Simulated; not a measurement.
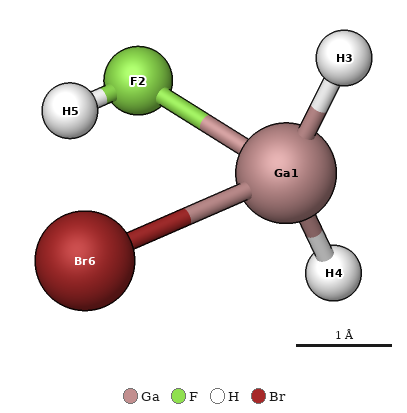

Fig. 1: The input geometry (ball-and-stick view, seen at a tilt; atoms are numbered from 1 in the order of the input). Sticks mark near contacts. Bond lengths as drawn: Br–Ga 2.65 Å, F–Ga 2.16 Å, F–H 0.90 Å and Ga–H 1.55 Å.

GaH₃BrF: geometry relaxation

The run: geometry relaxation of GaH₃BrF. Method and program: RKS PBE0-D4/def2-SVP.

The input holds or restrains some coordinates. Figures and captions count atoms from 1; the log counts them from 0 in places.

## Output
```
The last accepted step is kept in [file] (removed where the run ends without a failure and the disk answers)
Engine: dft, x86_64-unknown-linux-gnu
Functional definition: PBE0
  parameter a = 0.25
  parameter kappa = 0.804
  parameter beta = 0.06672455060314922
  exchange = (1 - a)*pbe_x(kappa = kappa, mu = beta*pi^2/3) + a*exact_x
  correlation = pbe_c(beta = beta)
these checks for a lower state are left out or cut short: stability, starts, cluster_reference, orbital_swaps, neighbouring_geometries, increment
968 factors; integrals over basis functions are off by at most 3.2e-4 eV
mean field evaluation 1: about -125154.7800 eV, gradient 3.0e1 eV
mean field evaluation 2: about -125154.0940 eV, gradient 3.9e1 eV
mean field evaluation 4: about -125156.2473 eV, gradient 2.9e-1 eV
mean field evaluation 8: about -125156.2524 eV, gradient 4.3e-2 eV
mean field evaluation 16: about -125156.2524 eV, gradient 4.3e-6 eV
mean field -125156.25240982 eV, -4599.4074421059 hartree, gradient 4.3e-6 eV, S^2 0.000000; 0 other end points of the search recorded, 0 dependent functions left out
the calculation of the forces begins
reference -125156.25243757 eV, -4599.4074431258 hartree; 39, 39 occupied and 54, 54 virtual orbitals, 968 factors
relax step   1: F+E_penalty+E_count = -125156.34427312 eV  Δ(F+E_penalty+E_count) = +0.000e0 eV  max|allowed force component| = 2.359e0 eV/Å  Δτ_max = 0.0000 Å  (14 SCF iters, accepted)
  distance Ga 0 - Br 5 held at 2.655000 Å   reaction = +1.4251e0 eV/Å
  distance H 4 - Br 5 held at 2.559000 Å   reaction = +9.5677e-1 eV/Å
these checks for a lower state are left out or cut short: stability, starts, cluster_reference, orbital_swaps, neighbouring_geometries, increment
968 factors; integrals over basis functions are off by at most 3.2e-4 eV
mean field -125156.29742967 eV, -4599.4090965549 hartree, gradient 2.6e-6 eV, S^2 0.000000; 0 other end points of the search recorded, 0 dependent functions left out
the calculation of the forces begins
reference -125156.29745746 eV, -4599.4090975764 hartree; 39, 39 occupied and 54, 54 virtual orbitals, 968 factors
relax step   2: F+E_penalty+E_count = -125156.38926950 eV  Δ(F+E_penalty+E_count) = -4.500e-2 eV  max|allowed force component| = 5.382e-1 eV/Å  Δτ_max = 0.0223 Å  (19 SCF iters, accepted)
  distance Ga 0 - Br 5 held at 2.655000 Å   reaction = +1.5710e0 eV/Å
  distance H 4 - Br 5 held at 2.559000 Å   reaction = +4.2860e-1 eV/Å
these checks for a lower state are left out or cut short: stability, starts, cluster_reference, orbital_swaps, neighbouring_geometries, increment
968 factors; integrals over basis functions are off by at most 3.3e-4 eV
mean field -125156.30044398 eV, -4599.4092073289 hartree, gradient 2.5e-6 eV, S^2 0.000000; 0 other end points of the search recorded, 0 dependent functions left out
the calculation of the forces begins
reference -125156.30047180 eV, -4599.4092083514 hartree; 39, 39 occupied and 54, 54 virtual orbitals, 968 factors
relax step   3: F+E_penalty+E_count = -125156.39224560 eV  Δ(F+E_penalty+E_count) = -2.976e-3 eV  max|allowed force component| = 5.446e-2 eV/Å  Δτ_max = 0.0106 Å  (19 SCF iters, accepted)
  distance Ga 0 - Br 5 held at 2.655000 Å   reaction = +1.6061e0 eV/Å
  distance H 4 - Br 5 held at 2.559000 Å   reaction = +3.0728e-1 eV/Å
these checks for a lower state are left out or cut short: stability, starts, cluster_reference, orbital_swaps, neighbouring_geometries, increment
968 factors; integrals over basis functions are off by at most 3.3e-4 eV
mean field evaluation 32: about -125156.2958 eV, gradient 1.6e-1 eV
mean field -125156.30049841 eV, -4599.4092093290 hartree, gradient 1.1e-6 eV, S^2 0.000000; 0 other end points of the search recorded, 0 dependent functions left out
the calculation of the forces begins
reference -125156.30052622 eV, -4599.4092103513 hartree; 39, 39 occupied and 54, 54 virtual orbitals, 968 factors
relax step   4: F+E_penalty+E_count = -125156.39229737 eV  Δ(F+E_penalty+E_count) = -5.176e-5 eV  max|allowed force component| = 3.579e-3 eV/Å  Δτ_max = 0.0022 Å  (13 SCF iters, accepted)
  distance Ga 0 - Br 5 held at 2.655000 Å   reaction = +1.6095e0 eV/Å
  distance H 4 - Br 5 held at 2.559000 Å   reaction = +2.9170e-1 eV/Å
```

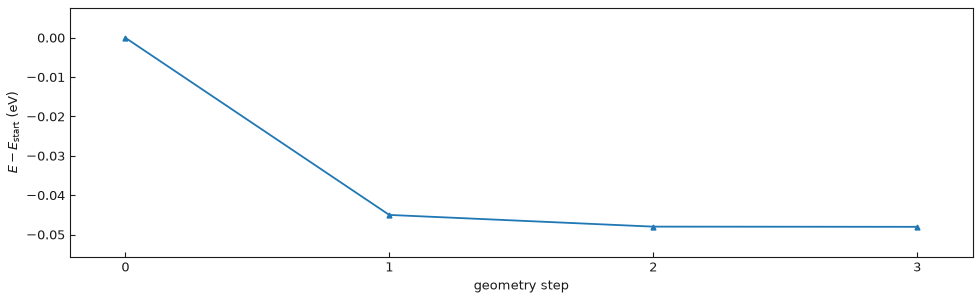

Fig. 2: Progress of the restrained relaxation, step by step (the first geometry is step 0 here and step 1 in the log).

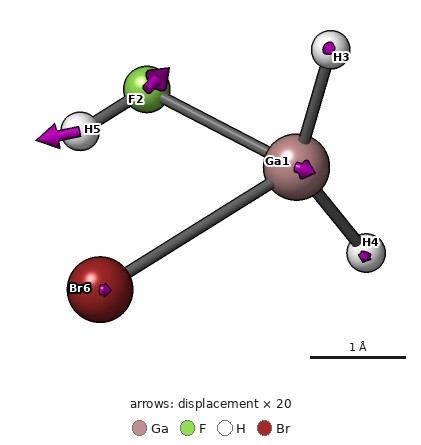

Fig. 3: The starting structure with the displacements as pink arrows, magnified 20 times (ball-and-stick view, seen at a tilt). The two geometries are laid on each other by the best rigid fit. After 3 geometry steps the energy has fallen by 0.048 eV. Largest force component: 2.4 eV/Å at the start, 0.0036 eV/Å at the end. The atom that moves furthest after the best rigid fit is H5 (0.024 Å). By element the largest moves are H 0.024 Å, F 0.020 Å, Ga 0.012 Å, Br 0.007 Å. Distances before and after: F2–H5 0.905 → 0.946 Å, Ga1–F2 2.164 → 2.178 Å. (Atoms are counted from 1 in the order of the input.)

```
Total energy: -125156.39232519 eV, -4599.4125839009 hartree
Atom 0 at    -0.434170    -0.594236    -0.409353 Å, force     0.144347     0.243260     1.583098 eV/Å
Atom 1 at     0.869539     1.149542    -0.464949 Å, force     0.002635     0.003579     0.003254 eV/Å
Atom 2 at     0.558661    -1.692639    -0.870399 Å, force    -0.000815    -0.000685     0.000919 eV/Å
Atom 3 at    -1.754446     0.034941    -0.924878 Å, force    -0.000454    -0.000944     0.000889 eV/Å
Atom 4 at     0.955270     1.293594     0.465744 Å, force    -0.131737    -0.170127     0.195562 eV/Å
Atom 5 at    -0.194757    -0.191201     2.203934 Å, force    -0.013977    -0.075084    -1.783722 eV/Å
Dipole moment:     0.111879     0.132899    -0.534125 e Å
Checks for a lower state left out: stability, starts, cluster_reference, orbital_swaps, neighbouring_geometries, increment
```

## Trajectory as extended XYZ (Å, eV, eV/Å), 4 frames, from step=1 to step=4
```
6
Properties=species:S:1:pos:R:3:forces:R:3 step=1 energy=-125156.34427
Ga   -0.4270   -0.5846   -0.4073    0.0512   0.1191   1.6079
F     0.8684    1.1485   -0.4447   -0.1622  -0.2923  -2.3586
H     0.5543   -1.6903   -0.8736    0.0303   0.0065   0.0008
H    -1.7508    0.0315   -0.9281   -0.0019   0.0308   0.0004
H     0.9464    1.2814    0.4466    0.1188   0.2397   2.5305
Br   -0.1912   -0.1866    2.2071   -0.0361  -0.1039  -1.7811
6
Properties=species:S:1:pos:R:3:forces:R:3 step=2 energy=-125156.38927
Ga   -0.4359   -0.5965   -0.4079    0.1448   0.2447   1.5871
F     0.8654    1.1445   -0.4566   -0.0221  -0.0468  -0.5382
H     0.5596   -1.6910   -0.8735   -0.0069  -0.0045   0.0069
H    -1.7530    0.0362   -0.9280   -0.0026  -0.0079   0.0068
H     0.9561    1.2943    0.4621   -0.0818  -0.0870   0.7089
Br   -0.1921   -0.1875    2.2041   -0.0314  -0.0985  -1.7715
6
Properties=species:S:1:pos:R:3:forces:R:3 step=3 energy=-125156.39225
Ga   -0.4331   -0.5928   -0.4106    0.1348   0.2300   1.5895
F     0.8703    1.1506   -0.4637   -0.0021  -0.0045  -0.0545
H     0.5574   -1.6941   -0.8700    0.0025   0.0058  -0.0015
H    -1.7556    0.0332   -0.9247    0.0049   0.0041  -0.0012
H     0.9559    1.2943    0.4660   -0.1271  -0.1621   0.2497
Br   -0.1947   -0.1913    2.2031   -0.0130  -0.0734  -1.7820
6
Properties=species:S:1:pos:R:3:forces:R:3 step=4 energy=-125156.39230
Ga   -0.4342   -0.5942   -0.4094    0.1443   0.2433   1.5831
F     0.8695    1.1495   -0.4649    0.0026   0.0036   0.0033
H     0.5587   -1.6926   -0.8704   -0.0008  -0.0007   0.0009
H    -1.7544    0.0349   -0.9249   -0.0005  -0.0009   0.0009
H     0.9553    1.2936    0.4657   -0.1317  -0.1701   0.1956
Br   -0.1948   -0.1912    2.2039   -0.0140  -0.0751  -1.7837
```

The run was set up as follows.

## The input
```yaml
crystal:
  periodic: [false, false, false]
  atoms:
    - { symbol: Ga, position_ang: [-0.42704, -0.584573, -0.407294] }
    - { symbol: F, position_ang: [0.868433, 1.148508, -0.444722] }
    - { symbol: H, position_ang: [0.554324, -1.690253, -0.873555] }
    - { symbol: H, position_ang: [-1.750802, 0.031505, -0.928071] }
    - { symbol: H, position_ang: [0.946369, 1.281446, 0.446643] }
    - { symbol: Br, position_ang: [-0.191186, -0.186632, 2.207097] }
basis:
  gaussian: { orbitals: def2-SVP }
hamiltonian:
  xc: pbe0
  dispersion: d4
output:
  forces: true
relax:
  f_tol: 0.02
  max_steps: 50
  escape_saddle: false
  constraints: [{ distance: [0, 5] }, { distance: [4, 5] }]
scf:
  lower_state_search: "off"
```

Launched with:
```bash
dft run input.yaml --threads 1 --pin off --max-ram 2560MiB --backend cpu --events-out ev --progress --plain --runs-dir out
```

## Key numbers

- outcome: converged under the restraints of the input
- total energy: −125156.3923 eV
- mean-field energy: −125156.3005 eV
- largest force (length of the vector) at the end, held atoms and coordinates included: 1.785 eV/Å
- hardware: 1 thread of Intel Xeon (Granite Rapids), 64 GiB of memory available, shared host
- wall time: 7.5 s
- peak memory: 0.21 GiB
